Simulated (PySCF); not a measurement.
# C$_{7}$H$_{12}$F$_{2}$O: what the fields show

```yaml
atoms:
  - { symbol: C, position_ang: [-2.9114, 0.1015, -0.8706] }
  - { symbol: C, position_ang: [-1.6245, 0.7226, -0.3412] }
  - { symbol: C, position_ang: [-0.4804, -0.2773, -0.3409] }
  - { symbol: C, position_ang: [-0.4912, -1.3956, 0.7221] }
  - { symbol: C, position_ang: [0.9935, -1.1262, 0.9818] }
  - { symbol: F, position_ang: [1.3629, -1.0227, 2.3002] }
  - { symbol: C, position_ang: [0.8688, 0.2061, 0.2212] }
  - { symbol: O, position_ang: [1.8445, 0.4791, -0.7654] }
  - { symbol: C, position_ang: [3.0107, 1.0084, -0.2840] }
  - { symbol: F, position_ang: [2.8225, 2.2993, 0.1575] }
  - { symbol: H, position_ang: [-2.7705, -0.2555, -1.8878] }
  - { symbol: H, position_ang: [-3.2123, -0.7391, -0.2505] }
  - { symbol: H, position_ang: [-3.7139, 0.8342, -0.8718] }
  - { symbol: H, position_ang: [-1.3425, 1.5742, -0.9635] }
  - { symbol: H, position_ang: [-1.7859, 1.0908, 0.6743] }
  - { symbol: H, position_ang: [-0.3293, -0.6786, -1.3435] }
  - { symbol: H, position_ang: [-1.0905, -1.1322, 1.5912] }
  - { symbol: H, position_ang: [-0.7478, -2.3973, 0.3901] }
  - { symbol: H, position_ang: [1.6793, -1.8348, 0.5101] }
  - { symbol: H, position_ang: [0.7605, 1.0517, 0.9079] }
  - { symbol: H, position_ang: [3.7243, 1.0561, -1.1133] }
  - { symbol: H, position_ang: [3.4224, 0.4547, 0.5752] }
```

Geometry: GFN2-xTB.

These are results of PBE0/pcSseg-1, SCF density, gas phase, non-relativistic (PySCF 2.14.0), not measurements.

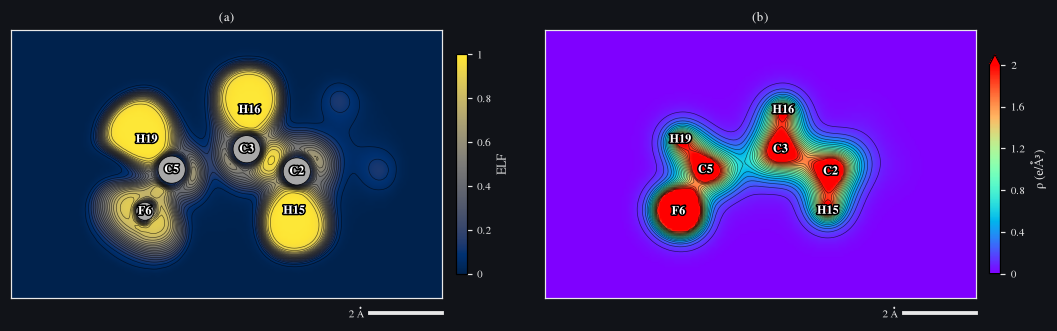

Figure 1. (a) electron localisation function; (b) total electron density on the plane of atoms C2, C3 and H16. Grey discs cover the atomic cores in the ELF map.

> What do the fields say about this system?

The section cuts through C, F and H sites.
C–F (1.37 Å): ρ at the midpoint is about 2.1 e/Å³, with its minimum of 1.7 e/Å³ about 0.5 Å from C; the ELF peaks at about 0.85 between the atoms; a shared but strongly polarised pair.
C–C (1.52 Å): the density is about 1.7 e/Å³ at the midpoint; the ELF peaks at about 0.95 between the atoms: localised, covalent bonding.
C–H (1.09 Å): the density is about 2 e/Å³ at the midpoint; the ELF climbs to about 1 towards the hydrogen, as it does in any bond to H (an ordinary covalent bond to hydrogen).
The ELF also peaks beside F6, away from the bonds: lone-pair regions.

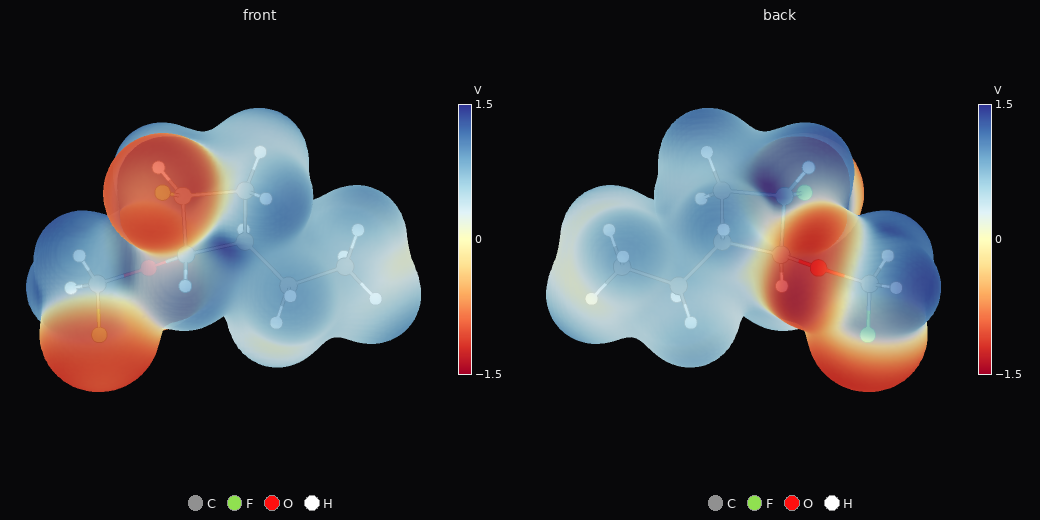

Figure 2. The molecular electrostatic potential painted on the density surface at 0.004 e/bohr³, seen from the front and from behind; the colour scale runs from red (negative) to blue (positive).

> Describe the electrostatic potential map.

The most negative region (about −1.3 V) lies over O8, the most positive (about +1.4 V) over the C and H atoms. O8 is a likely acceptor of a hydrogen bond.

> What dipole moment does the calculation give?

Its dipole moment is 1.95 D.

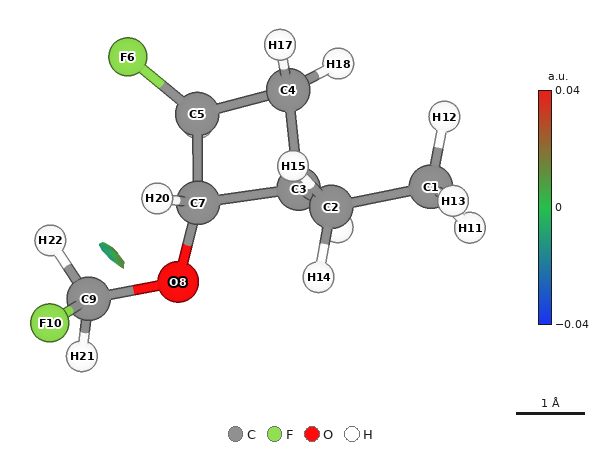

Figure 3. Non-covalent interaction (NCI) plot: the surface where the reduced density gradient is 0.5, for densities under 0.05 a.u., coloured by sign(λ₂)ρ; seen at a tilt.

> Which non-covalent interactions does the plot reveal?

Near H20, F10 and C7: mostly steric crowding (olive to red).

Timing: the PBE0/pcSseg-1 NMR shielding run behind this (22 atoms in its input) took 1.9 min of wall time on one thread of Arm Neoverse N1, with a peak memory of 1 GiB. The host was shared, so the time is rough.
